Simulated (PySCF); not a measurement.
# CH8O3Si3: what the fields show

Input

```
{"job": {"kind": "nmr", "xc": "PBE0", "basis": "pcSseg-1", "pop": false}, "charge": 0, "multiplicity": 1}
C      2.055700     0.913800    -0.491600
Si     0.609900     0.297400     0.518200
O     -0.583700     1.302600     0.067900
Si    -2.127900     1.055000    -0.507200
O     -2.322600    -0.557000    -0.366200
Si    -1.344400    -1.837000    -0.187700
O     -0.009800    -1.207400     0.620500
H      2.995500     0.640400     0.098000
H      2.146400     2.035700    -0.454900
H      1.954700     0.582200    -1.521600
H      0.772000     0.640300     1.936500
H     -3.047800     1.512000     0.617100
H     -2.017100     1.413400    -1.858300
H     -1.993300    -2.715100     0.667400
H     -0.729300    -2.357000    -1.427800
```

Command:

```sh
OMP_NUM_THREADS=1 python probes_run.py task.json out
```

Geometry: GFN2-xTB, MD frame at 250 fs, 600 K.

Level of theory: PySCF 2.14.0, PBE0/pcSseg-1, SCF density, gas phase, non-relativistic.

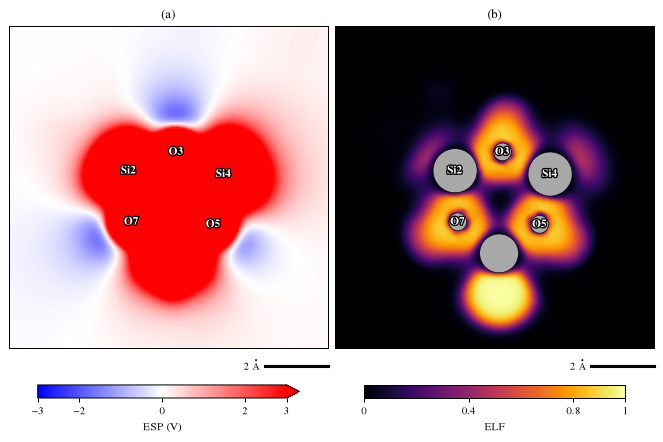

Figure 1. (a) electrostatic potential; (b) electron localisation function on the plane of atoms O3, Si4 and O5. Grey discs cover the atomic cores in the ELF map.

Describe what can be read from this map.

- Atoms in the plane: Si and O.
- Si–O (1.62 Å): the ELF peaks at about 0.85 between the atoms, as expected for a polar covalent bond.
- Si–O (1.67 Å): the ELF peaks at about 0.85 between the atoms: a polar covalent bond.
- The ELF also peaks beside O5, O7 and O3, away from the bonds: lone-pair regions.
- In this plane, outside the dense part of the molecule, the potential is most negative (−1.7 V) near O3.

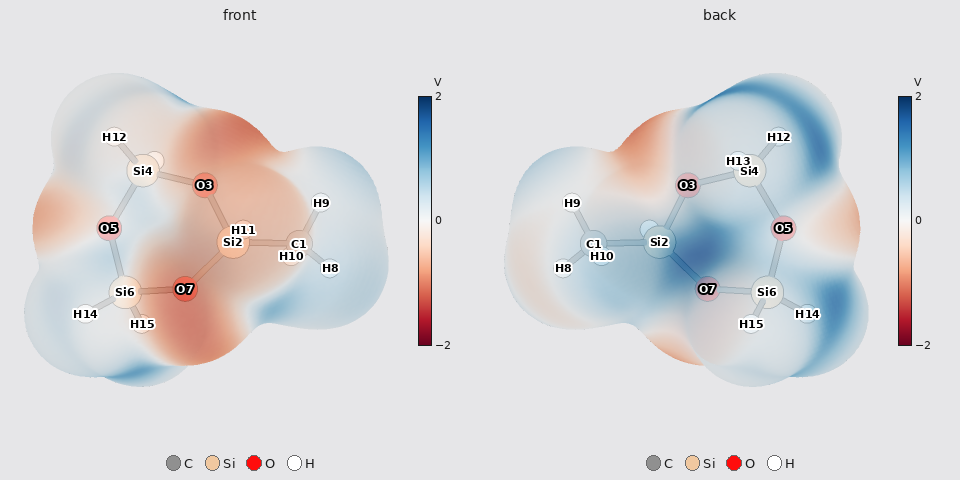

Figure 2. The molecular electrostatic potential painted on the density surface at 0.001 e/bohr³, seen from the front and from behind; the colour scale runs from red (negative) to blue (positive).

Where is the surface potential most negative and most positive?

The most negative region (about −1.1 V, or −25 kcal/mol for a unit charge) lies over O3 and O7, the most positive (about +1.5 V, or +35 kcal/mol for a unit charge) over Si2, Si4 and Si6.

What dipole moment does the calculation give?

Its dipole moment is 2.03 D.

Cost: the PBE0/pcSseg-1 NMR shielding run behind this (15 atoms in its input) took 29 s of wall time on one thread of Arm Neoverse V1, with a peak memory of 0.82 GiB. The host was shared, so the time is rough.
